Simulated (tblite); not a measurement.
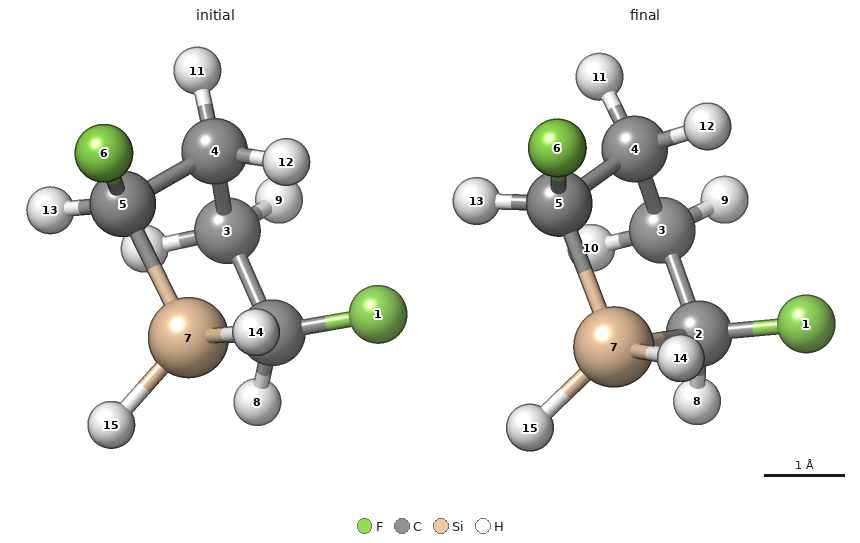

The structure of C4H8F2Si before (left) and after (right) a relaxation, at one scale.

Style: ball-and-stick. Shown from a free direction.

All numbers below come from tblite, GFN2-xTB geometry optimisation, gas phase. 

### Summarise the run.

The energy falls by 0.594 eV in 68 geometry steps. The atom that moves furthest after the best rigid fit is H12 (0.50 Å). By element the largest moves are H 0.50 Å, F 0.32 Å, C 0.17 Å, Si 0.14 Å. Among the contacts that change: C5–Si7 1.877 → 1.929 Å, C2–Si7 1.888 → 1.929 Å, C3–H10 1.128 → 1.092 Å, C5–H13 1.122 → 1.097 Å. Bond angles that change, for instance: F1–C2–H8 115.0° → 104.8°, F6–C5–H13 113.7° → 105.0°, C4–C5–Si7 96.6° → 105.1°. Among other motions, torsion angles change about C3–C4 by about 20°. Cost: 0.4 s on 1 thread of Arm Neoverse V1, with other jobs on the host.
